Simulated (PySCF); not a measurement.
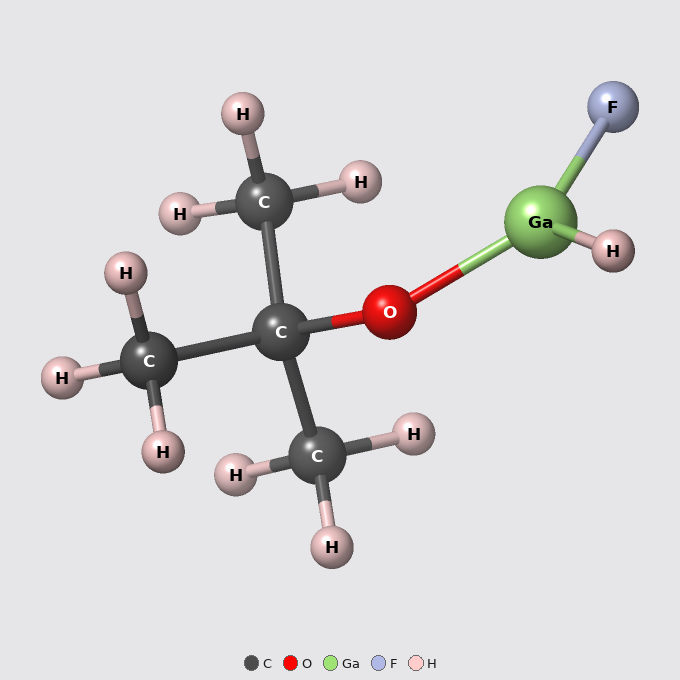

The geometry was computed by an optimisation with GFN2-xTB. No frequency run is at hand to confirm it as a minimum. Method: PBE0/def2-SVPD, gas phase (PySCF 2.14.0). Excitations: vertical, linear response.

Predict the main results.

The species is C4H10FGaO (`CC(C)(C)[O][GaH][F]`).
- dipole moment: 1.74 D
- HOMO energy (Kohn–Sham orbital): −8.28 eV
- LUMO energy (Kohn–Sham orbital): −0.74 eV
- HOMO–LUMO gap: 7.54 eV
- mean static polarisability: 78.7 bohr³
- lowest vertical singlet excitation: 6.27 eV
- its oscillator strength: 0.000
- brightest of the 8 lowest singlets: 8.17 eV
- its oscillator strength: 0.20

The geometry is semi-empirical. Around Ga such bond lengths and angles can be off by a tenth of an ångström or more and by several degrees, and values that hang on the shape move with them.

Time and hardware: the TDDFT PBE0/def2-SVPD run behind this (17 atoms in its input) took 65 s of wall time on one thread of Arm Neoverse V2, with a peak memory of 0.96 GiB. The host was shared with other jobs.
